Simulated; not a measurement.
System: the At⁺ ion, configuration [Xe] 4f14 5d10 6s2 6p3 7s1 (high spin). The calculation used the in-house radial solver at this level: scalar-relativistic Kohn-Sham, LDA (Slater exchange, VWN5 correlation), spin-polarised, spherical densities, point nucleus.

```
Z 85
configuration [Hg] 6p3 7s1
relativity scalar-relativistic
functional lda,vwn5
spin polarised
nucleus point
c 137.035999084
```

Launched within a batch that task.json describes:
```bash
python run_ks.py task.json out
```

Wanted: the radial spin density.

The curve integrates to 4 unpaired electrons, held by 6p (+3) and 7s (+1). Its largest value, 1.75 electrons/bohr, lies near r = 2.1 bohr. Regions of the opposite sign hold 0.0043 electrons in all, from the polarisation of filled shells.

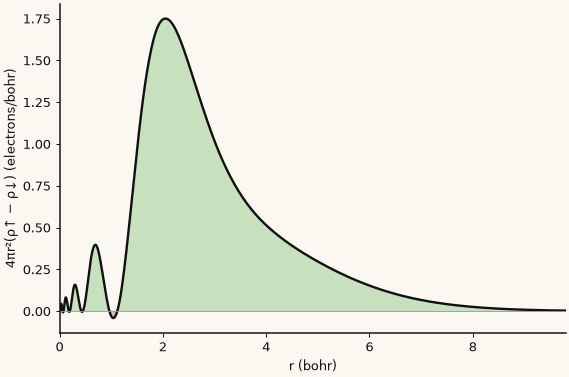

Run time: the run behind this needed 0.3 s of wall time on one thread (processor not recorded).
